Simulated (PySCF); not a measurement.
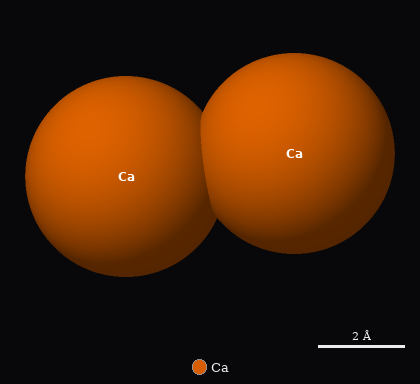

A diatomic species, drawn at its PBE0/STO-3G bond length. The species is neutral and a spin singlet. Program: PySCF 2.14.0; non-relativistic.

Give the equilibrium distance, the harmonic wavenumber and the dissociation energy to ground-configuration atoms with BP86/STO-3G; CCSD/STO-3G; HF/STO-3G; MP2/STO-3G; PBE/STO-3G; PBE0/STO-3G; SCS-MP2/STO-3G; r2SCAN/STO-3G; r2SCANh/STO-3G.

The species is Ca₂.

```csv
level,r_e (Å),ω_e (cm⁻¹),D_e (eV)
BP86/STO-3G,4.026,107,0.25
CCSD/STO-3G,4.488,56,0.06
HF/STO-3G,4.408,68,0.08
MP2/STO-3G,4.357,69,0.10
PBE/STO-3G,3.991,114,0.31
PBE0/STO-3G,4.021,109,0.27
SCS-MP2/STO-3G,4.417,63,0.08
r2SCAN/STO-3G,4.003,115,0.30
r2SCANh/STO-3G,4.014,113,0.28
```
